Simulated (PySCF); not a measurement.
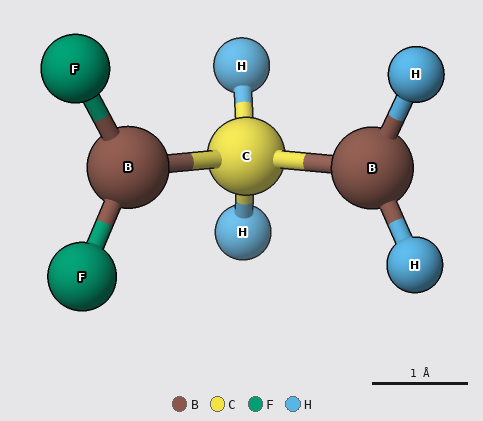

CH₄B₂F₂, before the relaxation. Style: ball-and-stick. Shown face on.

The start comes from GFN2-xTB. Its atoms were then displaced at random by about 0.01 Å.

The calculation used PySCF, PBE0-D3(BJ)/def2-SVP geometry optimisation, gas phase.

```xyz
9

B     1.2966    0.0911    0.3473
C     0.0687   -0.3533   -0.5620
B    -1.2645    0.1704    0.1118
F    -1.8675   -0.5062    1.0356
F    -1.7857    1.3380   -0.1644
H     1.6386   -0.5590    1.2154
H     1.7895    1.1501    0.1518
H     0.0403   -1.4288   -0.6287
H     0.1416    0.0805   -1.5406
```

### Where does the relaxation end?

The largest moves after the best rigid fit, 0.077 Å, are those of F4 and F5. By element the largest moves are F 0.077 Å, H 0.060 Å, B 0.036 Å, C 0.015 Å. Near-neighbour distances that change, for instance: B1–H6 1.137 → 1.209 Å, B1–C2 1.591 → 1.557 Å, C2–H9 1.073 → 1.100 Å, B3–F4 1.294 → 1.321 Å. Bond angles that change, for instance: B3–C2–H8 109.5° → 107.0°. After 7 geometry steps the energy has fallen by 0.155 eV. Cost: 19 s on 1 thread of Arm Neoverse V1, on a shared host.

The structure at the end:

```xyz
9

B     1.2627    0.0963    0.3372
C     0.0770   -0.3439   -0.5710
B    -1.2290    0.1746    0.1158
F    -1.8150   -0.4968    1.0913
F    -1.8001    1.3125   -0.2354
H     1.6487   -0.6151    1.2352
H     1.7798    1.1791    0.1854
H    -0.0002   -1.4412   -0.6238
H     0.1339    0.1174   -1.5684
```

The end point in the same view:

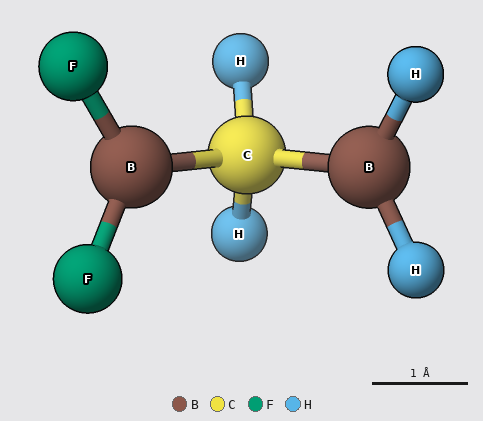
